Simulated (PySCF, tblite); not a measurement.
**MgTiCl₆, a complex of two parts: infrared bands, interaction energy, NMR shifts and spin-spin couplings**

Wanted: the infrared bands, interaction energy, NMR shifts and spin-spin couplings for `[Cl][Ti]([Cl])([Cl])[Cl]` with `[Cl][Mg][Cl]`.

Computed with tblite 0.8.0 and PySCF 2.14.0; each step states its level. No surroundings beyond the atoms listed, unless a continuum is named. Atoms count from 0, parts from 1.

### Step 1. The system as given

8 atoms, charge 0, multiplicity 1; geometry: rigid parts in contact. Parts: 1 = atoms 0–4, `[Cl][Ti]([Cl])([Cl])[Cl]`, charge 0; 2 = atoms 5–7, `[Cl][Mg][Cl]`, charge 0.

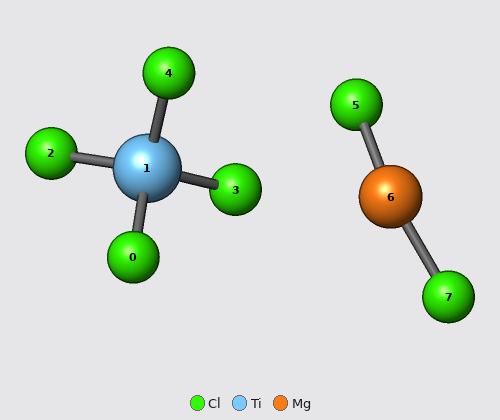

The starting geometry (chlorine green, titanium blue, magnesium orange), atoms numbered.

### Step 2. Bringing the parts together with GFN2-xTB

The job: settings as JSON, then the geometry in Å.

```
{"job": {"kind": "dock", "xc": "GFN2-xTB", "basis": "xTB"}, "charge": 0, "multiplicity": 1, "parts": [{"atoms": "0-4", "charge": 0, "multiplicity": 1}, {"atoms": "5-7", "charge": 0, "multiplicity": 1}]}
Cl    -1.636224    -0.957736     0.929110
Ti     0.000047    -0.000334    -0.000243
Cl     1.200194    -1.440260    -0.971283
Cl     1.148162     1.004431     1.459057
Cl    -0.712179     1.393899    -1.416642
Cl     2.855531     3.547358     1.697543
Mg     1.373360     3.276188     3.194983
Cl     0.893843     3.175914     5.262631
```

Method: GFN2-xTB search for minima from random contacts, gas phase.

Started as:

```
> OMP_NUM_THREADS=1 python cluster_run.py task.json out
```

The driver reads the jobs from task.json and runs them one after another.

The program printed:

```text
step      E/eV     max force
  0    -811.24855    0.515
  1    -811.25967    0.505
  2    -811.37629    0.911
  3    -811.39588    0.787
  4    -811.45473    0.588
  5    -811.46975    0.522
  6    -811.51725    0.645
  7    -811.53255    0.356
  8    -811.53620    0.140
  9    -811.53779    0.173
 10    -811.54100    0.210
 11    -811.54636    0.326
 12    -811.55638    0.493
 13    -811.57185    0.560
 14    -811.58695    0.394
 15    -811.59380    0.182
 16    -811.59643    0.161
 17    -811.59944    0.203
 18    -811.60491    0.353
 19    -811.61665    0.512
 20    -811.63816    0.613
 21    -811.66420    0.699
 22    -811.69926    0.682
 23    -811.74322    0.517
 24    -811.77896    0.623
 25    -811.80816    0.617
 26    -811.82950    0.685
 27    -811.87353    0.695
 28    -811.93595    0.681
 29    -812.02579    0.793
 30    -812.09401    0.846
 31    -812.18090    0.740
 32    -812.23288    0.617
 33    -812.28310    0.497
 34    -812.29831    0.323
 35    -812.30814    0.266
 36    -812.31919    0.223
 37    -812.33078    0.255
 38    -812.34082    0.222
 39    -812.34625    0.211
 40    -812.34966    0.164
 41    -812.35382    0.189
 42    -812.36281    0.341
 43    -812.37950    0.497
 44    -812.40767    0.595
 45    -812.43336    0.584
 46    -812.45593    0.551
 47    -812.47786    0.662
 48    -812.50529    0.895
 49    -812.54419    1.125
 50    -812.59971    1.317
 51    -812.68112    1.412
 52    -812.79377    1.325
 53    -812.93557    1.539
 54    -812.99433    1.688
 55    -813.12691    1.402
 56    -813.21696    0.833
 57    -813.24275    1.413
 58    -813.31943    0.582
 59    -813.33844    0.674
 60    -813.37503    0.486
 61    -813.39990    0.474
 62    -813.41431    0.457
 63    -813.43483    0.243
 64    -813.44122    0.237
 65    -813.44435    0.167
 66    -813.44932    0.152
 67    -813.45662    0.201
 68    -813.46515    0.259
 69    -813.47602    0.347
 70    -813.49689    0.478
 71    -813.51660    0.650
 72    -813.54465    0.693
 73    -813.62018    0.703
 74    -813.68562    0.497
 75    -813.68964    0.792
 76    -813.72585    0.391
 77    -813.73807    0.375
 78    -813.76500    0.420
 79    -813.80602    0.443
 80    -813.84566    0.418
 81    -813.87959    0.326
 82    -813.90103    0.303
 83    -813.91091    0.258
 84    -813.91787    0.238
 85    -813.92854    0.216
 86    -813.93639    0.180
 87    -813.94787    0.184
 88    -813.95443    0.152
 89    -813.95667    0.066
 90    -813.95710    0.036
 91    -813.95723    0.031
 92    -813.95730    0.029
 93    -813.95739    0.027
 94    -813.95757    0.029
 95    -813.95780    0.035
 96    -813.95795    0.022
 97    -813.95800    0.007

distinct minima (kcal/mol above the lowest): 0.00 3.30
binding energy -76.599 kcal/mol
```

The steps of the relaxation:

```csv
step,energy from step 0 (eV),largest force (eV/Å)
0,0.0000,0.5149
4,-0.2062,0.5873
8,-0.2876,0.1400
12,-0.3078,0.4926
16,-0.3479,0.1614
20,-0.3896,0.6136
24,-0.5304,0.6239
28,-0.6874,0.6802
32,-0.9843,0.6168
36,-1.0706,0.2230
40,-1.1011,0.1643
44,-1.1591,0.5951
48,-1.2567,0.8954
52,-1.5452,1.3253
56,-1.9684,0.8328
60,-2.1265,0.4854
64,-2.1927,0.2363
68,-2.2166,0.2591
72,-2.2961,0.6930
76,-2.4773,0.3910
80,-2.5971,0.4180
84,-2.6693,0.2387
88,-2.7059,0.1516
92,-2.7088,0.0292
96,-2.7094,0.0216
97,-2.7094,0.0071
```

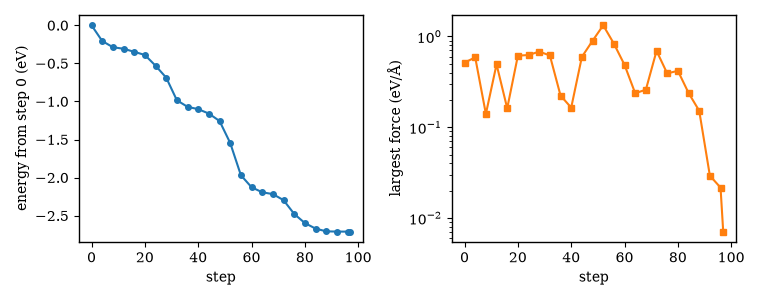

Energy and force, step by step.

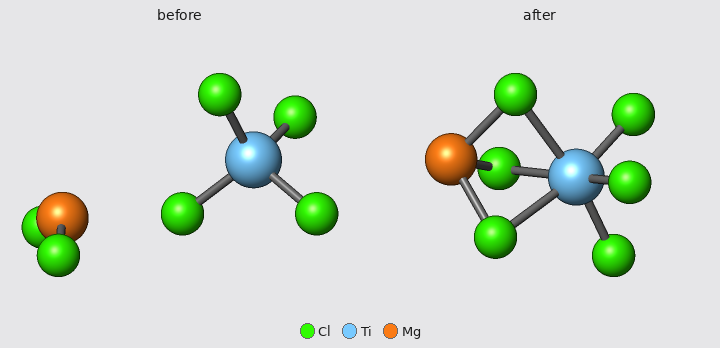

Before and after, at one scale.

Distances of close pairs at the start and the end, largest changes first:

```
   bond  before (Å)  after (Å)  change (Å)
Ti1–Cl7       6.212      2.484      -3.727
Cl4–Mg6       5.400      2.202      -3.198
Ti1–Cl5       4.860      2.483      -2.377
Ti1–Mg6       4.778      2.829      -1.949
Ti1–Cl4       2.111      2.485      +0.373
Mg6–Cl7       2.125      2.202      +0.077
Cl5–Mg6       2.124      2.201      +0.077
Ti1–Cl2       2.111      2.148      +0.037
```

Bonds that formed: Ti1–Cl5, Ti1–Cl7, Cl4–Mg6.

Contacts between the parts in the structure taken on (a selection, picked against the atoms' radii; other short pairs can be missing):

| atoms | distance (Å) | kind (by distance and angle) | angle (°) |
| --- | --- | --- | --- |
| Ti1···Cl5 | 2.48 | bonding distance | – |
| Ti1···Cl7 | 2.48 | bonding distance | – |
| Cl4···Mg6 | 2.20 | bonding distance | – |

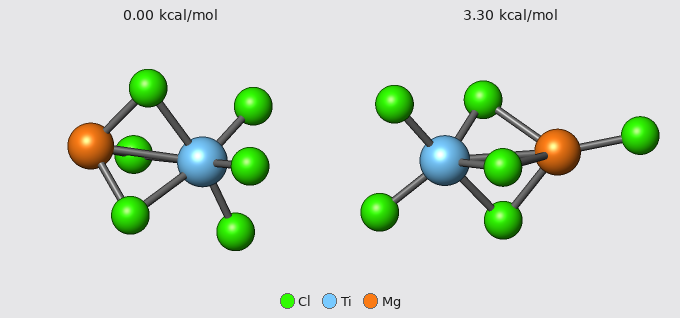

The minima found from 4 starts, with xTB energies counted from the lowest.

### Step 3. Infrared spectrum: GFN2-xTB

The job: settings as JSON, then the geometry in Å.

```
{"job": {"kind": "ir", "xc": "GFN2-xTB", "basis": "xTB"}, "charge": 0, "multiplicity": 1, "parts": [{"atoms": "0-4", "charge": 0, "multiplicity": 1}, {"atoms": "5-7", "charge": 0, "multiplicity": 1}]}
Cl    -1.283933    -0.316063     1.283198
Ti     0.599981     0.708931     1.153564
Cl     1.126783    -0.058744    -0.782679
Cl     1.710153    -0.752725     2.270362
Cl    -0.486762     2.698037     0.136012
Cl     2.542371     2.255919     1.133072
Mg     0.808399     3.468239     1.741219
Cl     0.105743     1.995868     3.220409
```

Level: GFN2-xTB harmonic vibrations, gas phase.

The program printed:

```text
mode    cm-1     km/mol
  1      75.4      0.00
  2      82.4      0.17
  3      82.5      0.17
  4     140.9      7.69
  5     141.1      7.64
  6     153.5     16.26
  7     155.0      9.30
  8     155.2      9.28
  9     165.5      2.71
 10     165.7      2.89
 11     186.4      0.08
 12     238.8     21.42
 13     339.2      7.67
 14     339.7      7.47
 15     367.6     65.22
 16     394.4    118.24
 17     394.6    118.13
 18     403.2     39.60
```

The strongest bands and the atoms that carry them:

| cm⁻¹ | km/mol | atoms |
| --- | --- | --- |
| 154 | 16.3 | Cl2 22 %, Cl0 22 %, Cl3 21 % |
| 239 | 21.4 | Ti1 27 %, Cl0 12 %, Cl3 12 %, Cl2 12 % |
| 368 | 65.2 | Mg6 44 %, Cl5 12 %, Cl4 12 %, Cl7 11 % |
| 394 | 118.2 | Ti1 47 %, Cl3 24 %, Cl0 21 % |
| 395 | 118.1 | Ti1 47 %, Cl2 31 % |
| 403 | 39.6 | Ti1 40 %, Mg6 13 %, Cl3 13 %, Cl0 13 % |

Strongest bands of the parts alone (cm⁻¹, km/mol): part 1: 446 (66), 446 (66), 446 (66); part 2: 35 (16), 293 (4), 507 (84).

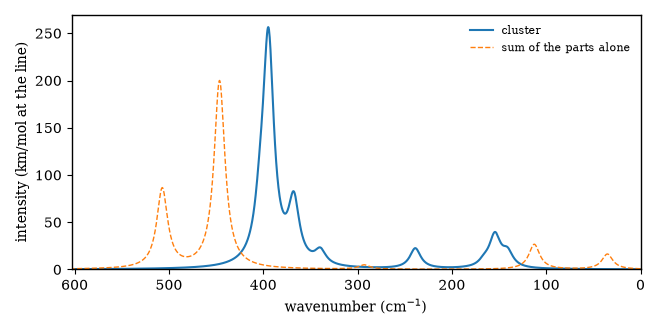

Infrared spectrum, unscaled, lines 14 cm⁻¹ wide, with the parts alone dashed.

On forming the cluster at 298.15 K and 1 atm (harmonic, kcal/mol): zero-point energy +1.32, all enthalpy terms beyond the electronic energy +1.22, −TΔS +12.86.

### Step 4. Geometry optimisation at PBE0-D3(BJ)/def2-SVP

The job: settings as JSON, then the geometry in Å.

```
{"job": {"xc": "PBE0", "basis": "def2-SVP", "d3": "d3bj", "grid": 2, "kind": "geom"}, "charge": 0, "multiplicity": 1, "parts": [{"atoms": "0-4", "charge": 0, "multiplicity": 1}, {"atoms": "5-7", "charge": 0, "multiplicity": 1}]}
Cl    -1.283933    -0.316063     1.283198
Ti     0.599981     0.708931     1.153564
Cl     1.126783    -0.058744    -0.782679
Cl     1.710153    -0.752725     2.270362
Cl    -0.486762     2.698037     0.136012
Cl     2.542371     2.255919     1.133072
Mg     0.808399     3.468239     1.741219
Cl     0.105743     1.995868     3.220409
```

The program printed:

```text
step   0  E = -3808.90983121  max force = 0.039312
step   1  E = -3808.92738928  max force = 0.018221
step   2  E = -3808.92816472  max force = 0.010157
step   3  E = -3808.92857518  max force = 0.002013
step   4  E = -3808.92865494  max force = 0.000949
step   5  E = -3808.92868878  max force = 0.000573
step   6  E = -3808.92869319  max force = 0.000367
optimisation converged
```

Wall time 5.2 min (1 thread of Intel Xeon Platinum 8488C, shared host); peak memory 0.84 GiB.

Relaxation path:

```
step  energy from step 0 (eV)  largest force component (eV/Å)
   0                   0.0000                          2.0215
   1                  -0.4778                          0.9370
   2                  -0.4989                          0.5223
   3                  -0.5100                          0.1035
   4                  -0.5122                          0.0488
   5                  -0.5131                          0.0295
   6                  -0.5133                          0.0189
```

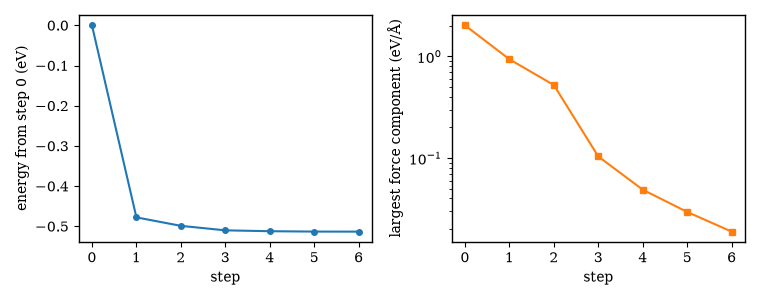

Energy and force, step by step.

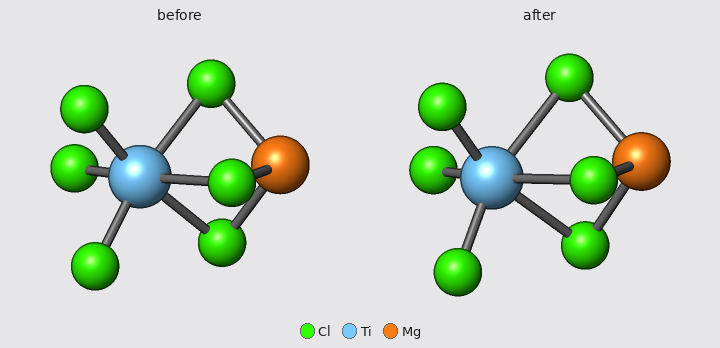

Before and after, at one scale.

Close pairs (by a distance rule), those that changed most:

```
   bond  before (Å)  after (Å)  change (Å)
Ti1–Cl4       2.485      2.688      +0.204
Ti1–Cl7       2.484      2.685      +0.201
Ti1–Cl5       2.483      2.683      +0.199
Ti1–Mg6       2.829      3.020      +0.191
Cl4–Mg6       2.202      2.289      +0.087
Cl5–Mg6       2.201      2.289      +0.087
Mg6–Cl7       2.202      2.289      +0.086
Ti1–Cl2       2.148      2.160      +0.012
```

The next job starts from the end point, and lists it.

```csv
at the end point,value
point group (found at 0.08 Å tolerance),C3v
"rotational constants (GHz, main isotopes)","0.635, 0.521, 0.521"
dipole moment (D),6.21
```

Contacts at the end point (a selection, picked against the atoms' radii; other short pairs can be missing):

| atoms | distance (Å) | kind (by distance and angle) | angle (°) |
| --- | --- | --- | --- |
| Cl4···Mg6 | 2.29 | bonding distance | – |
| Ti1···Cl5 | 2.68 | bonding distance | – |
| Ti1···Cl7 | 2.69 | bonding distance | – |

Against the parts relaxed at this level the binding energy is -6.35 kcal/mol, without counterpoise.

(Part 1 of 4 ends here.)
